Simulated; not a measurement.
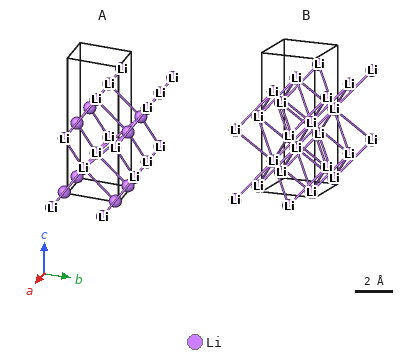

Two geometries of solid Li (built on the iodine_64 type) (coarse preliminary run), drawn at one scale. One is the start of a relaxation, the other its converged end. The picture is a ball-and-stick view of the cell of the calculation, repeated 3 × 2 × 1 with one cell outlined, seen slightly off an axis.

Theory: DFT r2SCAN, scalar-relativistic, plane waves, PAW. (plane-wave cutoff 500 eV; k-point mesh 6 × 6 × 2; occupations gaussian; smearing width 0.1 eV; no spin polarisation; cell and atoms relaxed; force threshold 0.04 eV/Å; at most 70 steps)

### Which geometry has the lower energy?

Structure B is the relaxed one. Case: iodine type (Cmce, No. 64). The largest moves relative to the cell, 0.46 Å, are those of Li atoms. The drawn cell changes as follows: a = b 3.457 → 3.241 Å (−6.2 %), c 7.775 → 7.978 Å (+2.6 %), γ 66.9° → 88.9°; the volume changes by −1.9 %. Among the contacts that change: Li–Li 2.149 → 3.023 Å, Li–Li 3.549 → 3.053 Å, Li–Li 3.494 → 3.056 Å, Li–Li 2.812 → 3.020 Å. Among the angles between lasting bonds that change: Li–Li–Li 105.2° → 82.6°, Li–Li–Li 85.3° → 97.5°, Li–Li–Li 169.5° → 179.9°. The space group (tolerance 0.01 Å) goes from Cmce (No. 64) to Fmmm (No. 69). After 10 accepted moves (11 points after the start) the energy has fallen by 225 meV per atom. Largest force component: 0.76 eV/Å at the start, 0.0039 eV/Å at the end. The pressure goes from 0.08 to −0.01 GPa. At 1 point the geometry stayed and the basis and grid were re-selected for the new cell (energy shift of 0.1 meV per atom at most each time).

Limits of the set-up: the k-point mesh is coarse for a cell with partly filled bands.

The r2SCAN cell relaxation behind this (4 atoms in its input) took 53 s of wall time on one thread (processor not recorded). The program was a development build.
